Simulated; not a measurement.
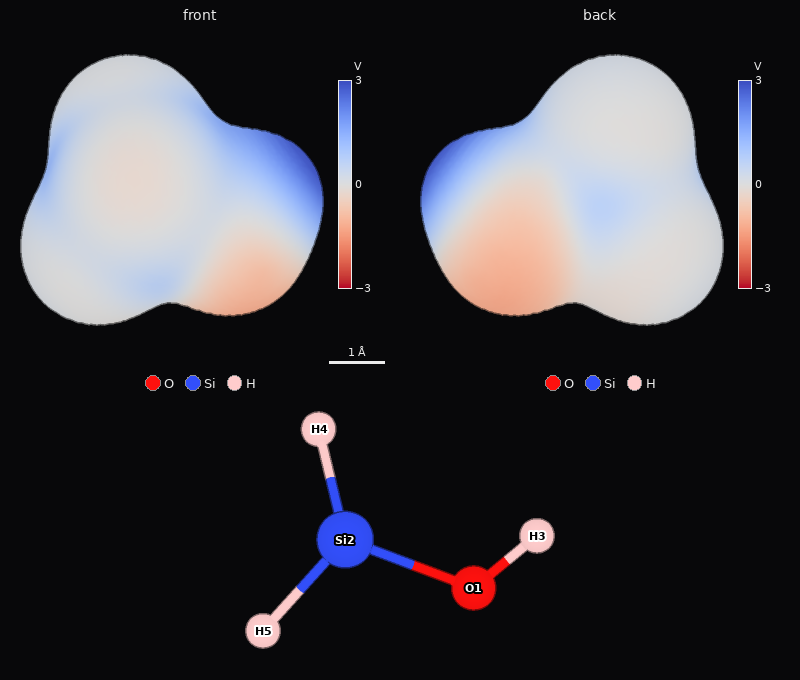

Figure. H3OSi (SMILES O[SiH2]) (doublet). The molecular electrostatic potential painted on the density surface at 0.002 e/bohr³, seen from the front and from behind; red is negative and blue positive. The bare structure is drawn below in the same view.

Geometry: PBE0-D4/def2-TZVP.

These are results of UKS PBE0-D4/def2-TZVPP, not measurements.

The calculation's input:

```
crystal:
  periodic: [false, false, false]
  atoms:
    - {symbol: O, position_ang: [0.617759, -0.446062, 0.826694]}
    - {symbol: Si, position_ang: [0.061966, 0.333479, -0.519970]}
    - {symbol: H, position_ang: [0.670644, -1.402424, 0.790256]}
    - {symbol: H, position_ang: [-1.242495, -0.240575, -0.978797]}
    - {symbol: H, position_ang: [-0.107874, 1.755572, -0.118183]}
basis:
  gaussian: {orbitals: def2-TZVPP}
magnetization: {spin_polarized: true, initial_magnetization: 1}
hamiltonian: {xc: pbe0, dispersion: d4}
output: {orbitals: {seedname: orbitals}}
```

Command:

```sh
dft run in.yaml --threads 2 --pin off --events-out ev --progress --plain --max-ram 32768MiB --backend cpu
```

> Describe the electrostatic potential map.

The most negative region (about −1.2 V) lies over O1, the most positive (about +2.8 V) over H3. O1 is a likely acceptor of a hydrogen bond.

The PBE0-D4/def2-TZVPP single point behind this (5 atoms in its input) took 1.8 s of wall time on 2 threads (processor not recorded). The program was a development build.
